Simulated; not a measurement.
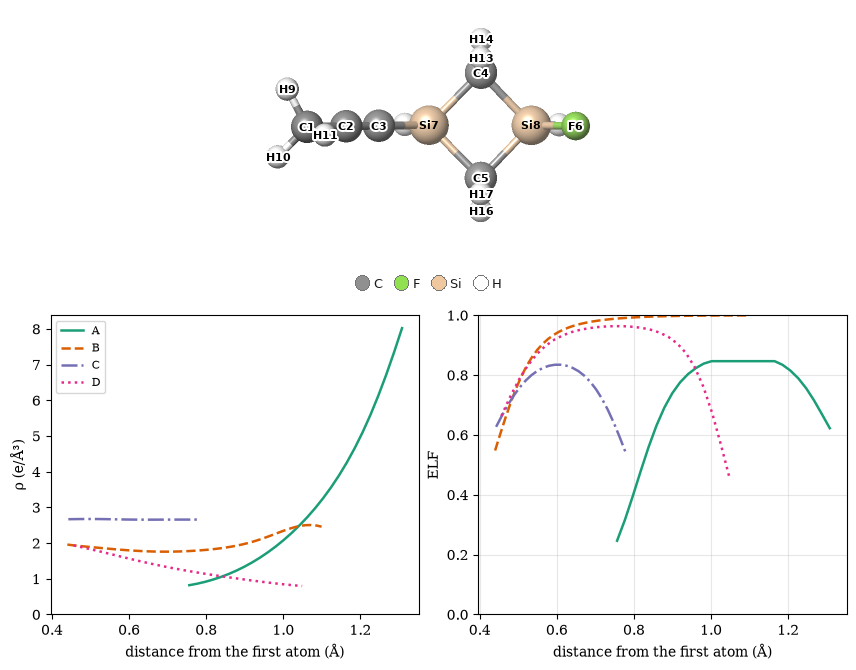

*C5H9FSi2. Total electron density and ELF along straight lines between neighbouring atoms. The curves leave out the atomic cores. The structure is drawn too.*

Geometry: B3LYP-D3(BJ)/def2-SVP.

Theory: isolated molecule in a Gaussian basis; Kohn-Sham density functional theory, functional PBE0.

```xyz
17

C    -1.2023   -0.5449   -2.3387
C    -0.6203    0.0314   -1.1352
C    -0.1347    0.5162   -0.1264
C     0.8080   -0.0256    2.8360
C     2.5296    1.4085    1.3091
F     3.6727   -0.7407    2.9869
Si    0.6279    1.2043    1.3806
Si    2.6160    0.5065    2.9668
H    -2.2001   -0.9663   -2.1336
H    -1.3133    0.2160   -3.1286
H    -0.5692   -1.3549   -2.7367
H    -0.0669    2.4604    1.7775
H     0.7272   -1.0637    2.4702
H     0.1521    0.0861    3.7110
H     2.9386    1.3660    4.1379
H     2.9533    2.4194    1.2264
H     2.9494    0.7873    0.4992
```

### Which curve belongs to which contact (C–C, C–H, C–Si and Si–F)? The first atom named is at distance zero.

Curve A: Si–F (1.63 Å): ρ is about 0.98 e/Å³ halfway; the ELF peaks at about 0.85 in the valence shell of F, 0.6 Å from its nucleus, and is about 0.50 at the midpoint. Curve B: C–H (1.10 Å): ρ at the midpoint is about 1.8 e/Å³; the ELF climbs to about 1 towards the hydrogen, as it does in any bond to H: an ordinary covalent bond to hydrogen. Curve C: C–C (1.22 Å): the density is about 2.7 e/Å³ at the midpoint; the ELF peaks at about 0.85 between the atoms; a multiple bond. Curve D: C–Si (1.82 Å): ρ at the midpoint is about 0.96 e/Å³; the ELF peaks at about 0.95 between the atoms: a covalent bond.

The run behind this (17 atoms in its input) needed 8.7 s of wall time on 4 threads of Arm Neoverse V1. Command: `dft run input.yaml --threads 4 --pin off --max-ram 7830MiB --events-out events.jsonl --progress --plain --runs-dir runs`. The host was shared with other jobs. The program was a development build.
